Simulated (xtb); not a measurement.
# CH6GeO (SMILES O[CH2][GeH3]): levels of theory compared

We compute a comparison of 3 runs (GFN-FF, GFN2-xTB, GFN0-xTB) of CH6GeO. 

Program for the calculation: xtb 6.7.1.

1 further run of the same task is left out (set aside as unsound or not needed).

## (1) The system as given

CH6GeO: 9 atoms, total charge 0, spin state singlet. SMILES: `O[CH2][GeH3]`. Geometry: optimised at GFN2-xTB. This is one conformer, not always the lowest.

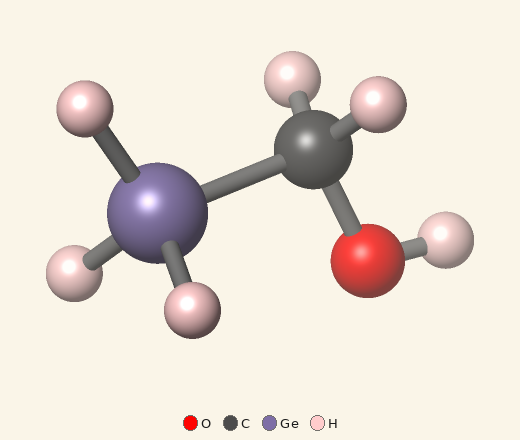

Viewed from a chosen angle; oxygen red, carbon dark grey, germanium purple, hydrogen pink.

## (2) Energy and gradient at GFN-FF (run 1)

The input, coord:

```
$coord
     -1.930153035610     -0.368536278551     -2.301797913636  o
     -0.127142663391      1.130031656087     -1.009784603324  c
      0.881655502896     -1.035469760810      1.858549423022  ge
     -2.553445182747      0.526768716144     -3.757667486487  h
     -0.959512219231      2.919056165257     -0.378022703696  h
      1.477204580798      1.590085481127     -2.237537776768  h
     -1.378111122275     -1.601127150873      3.435446505525  h
      2.834712019137      0.206866429137      3.485535586184  h
      1.922219965339     -3.455545632586      0.872966542175  h
$end
```

Command:

```sh
$ xtb coord --grad --gff | tee xtb.out
```

Output:

```text
* xtb version 6.7.1
[...]
         ::                     SUMMARY                     ::
         :::::::::::::::::::::::::::::::::::::::::::::::::::::
         :: total energy              -0.928461560651 Eh    ::
         :: gradient norm              0.039718875080 Eh/a0 ::
         ::.................................................::
         :: bond energy               -0.936351318160 Eh    ::
         :: angle energy               0.024903094135 Eh    ::
         :: torsion energy             0.000001269505 Eh    ::
         :: repulsion energy           0.053077404013 Eh    ::
         :: electrostat energy        -0.067130339171 Eh    ::
         :: dispersion energy         -0.002929191138 Eh    ::
         :: HB energy                  0.000000000000 Eh    ::
         :: XB energy                  0.000000000000 Eh    ::
         :: bonded atm energy         -0.000032479834 Eh    ::
         :: external energy            0.000000000000 Eh    ::
         :: add. restraining           0.000000000000 Eh    ::
         :: total charge              -0.000000000000 e     ::
[...]
molecular dipole:
                 x           y           z       tot (Debye)
 q only:        0.364       0.332       0.240       1.393
           -------------------------------------------------
          | TOTAL ENERGY               -0.928461560651 Eh   |
          | GRADIENT NORM               0.039718875080 Eh/α |
           -------------------------------------------------
########################################################################
[WARNING] Runtime exception occurred
-1- gfnff_setup: Could not read topology file.
########################################################################
[...]
```

Standard error:

```text
normal termination of xtb
```

It took 0.021 s on 1 thread of Intel Xeon 6975P-C (Granite Rapids), shared host.

## (3) Energy and forces at GFN2-xTB (run 2)

The input, mol.xyz:

```xyz
9

O     -1.02139300    -0.19502100    -1.21805900
C     -0.06728100     0.59798700    -0.53435500
Ge     0.46655200    -0.54794700     0.98350200
H     -1.35122500     0.27875400    -1.98847200
H     -0.50775200     1.54469800    -0.20004100
H      0.78170300     0.84143700    -1.18405400
H     -0.72926500    -0.84728000     1.81796000
H      1.50006500     0.10946900     1.84446600
H      1.01719500    -1.82859600     0.46195400
```

Command:

```sh
$ xtb mol.xyz --json --gfn 2 -c 0 --grad -P 1 | tee out.txt
```

Output:

```text
* xtb version 6.7.1
[...]
          :  # basis functions                  24          :
[...]
          :  # electrons                        20          :
[...]
          :  Hamiltonian                  GFN2-xTB          :
[...]
          :  net charge                          0          :
          :  unpaired electrons                  0          :
[...]
   *** convergence criteria satisfied after 10 iterations ***
[...]
         ::                     SUMMARY                     ::
         :::::::::::::::::::::::::::::::::::::::::::::::::::::
         :: total energy             -11.159516141555 Eh    ::
         :: gradient norm              0.000468245024 Eh/a0 ::
         :: HOMO-LUMO gap              8.267355642207 eV    ::
         ::.................................................::
         :: SCC energy               -11.241856914852 Eh    ::
         :: -> isotropic ES            0.021265930150 Eh    ::
         :: -> anisotropic ES          0.002267739370 Eh    ::
         :: -> anisotropic XC          0.001007260883 Eh    ::
         :: -> dispersion             -0.003639867421 Eh    ::
         :: repulsion energy           0.082340773297 Eh    ::
         :: add. restraining           0.000000000000 Eh    ::
         :: total charge               0.000000000000 e     ::
         :::::::::::::::::::::::::::::::::::::::::::::::::::::
[...]
        10        2.0000           -0.4168704             -11.3436 (HOMO)
        11                         -0.1130507              -3.0763 (LUMO)
[...]
     #   Z          covCN         q      C6AA      α(0)
     1   8 O        1.683    -0.424    21.313     6.233
     2   6 C        3.583     0.042    20.551     6.578
     3  32 Ge       3.734     0.092   169.954    23.403
     4   1 H        0.805     0.282     0.776     1.384
     5   1 H        0.924     0.016     2.795     2.614
     6   1 H        0.924     0.016     2.796     2.615
     7   1 H        0.940    -0.003     3.105     2.755
     8   1 H        0.938    -0.019     3.416     2.890
     9   1 H        0.940    -0.002     3.091     2.749
[...]
molecular dipole:
                 x           y           z       tot (Debye)
 q only:        0.126       0.337      -0.077
   full:        0.012       0.726      -0.506       2.249
molecular quadrupole (traceless):
[...]
          | TOTAL ENERGY              -11.159516141555 Eh   |
          | GRADIENT NORM               0.000468245024 Eh/α |
          | HOMO-LUMO GAP               8.267355642207 eV   |
           -------------------------------------------------
[...]
```

Standard error:

```text
normal termination of xtb
```

It took 0.025 s on 1 thread of Intel Xeon 6975P-C (Granite Rapids), shared host.

## (4) Energy and gradient at GFN0-xTB (run 3)

The input, start.xyz:

```xyz
9

O     -1.02139300    -0.19502100    -1.21805900
C     -0.06728100     0.59798700    -0.53435500
Ge     0.46655200    -0.54794700     0.98350200
H     -1.35122500     0.27875400    -1.98847200
H     -0.50775200     1.54469800    -0.20004100
H      0.78170300     0.84143700    -1.18405400
H     -0.72926500    -0.84728000     1.81796000
H      1.50006500     0.10946900     1.84446600
H      1.01719500    -1.82859600     0.46195400
```

Command:

```sh
$ xtb start.xyz --gfn 0 --grad > start.out 2> xtb.err
```

Output:

```text
* xtb version 6.7.1
[...]
          :  # basis functions                  30          :
[...]
          :  # electrons                        20          :
[...]
 Zeroth order Hamiltonian       ...        0 min,  0.000 sec ( 12.001%)
[...]
         ::                     SUMMARY                     ::
         :::::::::::::::::::::::::::::::::::::::::::::::::::::
         :: total energy             -10.792126873195 Eh    ::
         :: gradient norm              0.025653437282 Eh/a0 ::
         :: HOMO-LUMO gap              6.217648106080 eV    ::
         ::.................................................::
         :: H0 energy                -10.763784763381 Eh    ::
         :: repulsion energy           0.097322472965 Eh    ::
         :: electrostat energy        -0.111447161984 Eh    ::
         :: -> Gsolv                   0.000000000000 Eh    ::
         ::    -> Gsasa                0.000000000000 Eh    ::
         ::    -> Gshift               0.000000000000 Eh    ::
         :: dispersion energy         -0.001568112931 Eh    ::
         :: short-range corr.         -0.012649307864 Eh    ::
         :: add. restraining           0.000000000000 Eh    ::
         :: total charge              -0.000000000000 e     ::
         :::::::::::::::::::::::::::::::::::::::::::::::::::::
[...]
        10        2.0000           -0.4166463             -11.3375 (HOMO)
        11                         -0.1881520              -5.1199 (LUMO)
[...]
     #   Z          covCN         q      C6AA      α(0)
     1   8 O        1.683    -0.538    23.532     6.563
     2   6 C        3.583    -0.204    28.162     7.774
     3  32 Ge       3.734     0.637   173.752    23.508
     4   1 H        0.805     0.294     0.738     1.350
     5   1 H        0.924     0.091     1.873     2.140
     6   1 H        0.924     0.091     1.873     2.140
     7   1 H        0.940    -0.114     6.085     3.857
     8   1 H        0.938    -0.142     7.300     4.224
     9   1 H        0.940    -0.114     6.067     3.851
[...]
          | TOTAL ENERGY              -10.792126873195 Eh   |
          | GRADIENT NORM               0.025653437282 Eh/α |
          | HOMO-LUMO GAP               6.217648106080 eV   |
           -------------------------------------------------
[...]
```

Standard error:

```text
normal termination of xtb
```

It took 0.025 s on 1 thread of Intel Xeon 6975P-C (Granite Rapids), shared host.

## (5) All runs side by side

| run | level | energy (Eh) | dipole moment (D) | dispersion energy (kJ/mol) | largest force (eV/Å) | wall time |
| --- | --- | --- | --- | --- | --- | --- |
| 1 | GFN-FF | -0.928462 | 1.39 | -7.69 | 1.171 | 0.021 s |
| 2 | GFN2-xTB | -11.159516 | 2.25 | -9.56 | 0.018 | 0.025 s |
| 3 | GFN0-xTB | -10.792127 | 2.21 | -4.12 | 0.895 | 0.025 s |

## (6) Summary of results

| quantity | value |
| --- | --- |
| run 3: total energy | -10.79213 Eh |
| run 3: dipole moment | 2.21 D |
| run 3: HOMO energy | -11.34 eV |
| run 3: LUMO energy | -5.12 eV |
| run 3: HOMO–LUMO gap | 6.22 eV |
| run 3: dispersion energy | -4.12 kJ/mol |
| run 3: largest force on an atom | 0.895 eV/Å |
| run 3: mean polarisability (D4 model) | 55.4 bohr³ |

**Reading.** The dipole moment (its size) runs from 1.39 D (GFN-FF) to 2.25 D (GFN2-xTB). Force-field and semi-empirical energies have zeros of their own, so their totals don't compare. All runs together took 0.071 s, the longest 0.025 s.
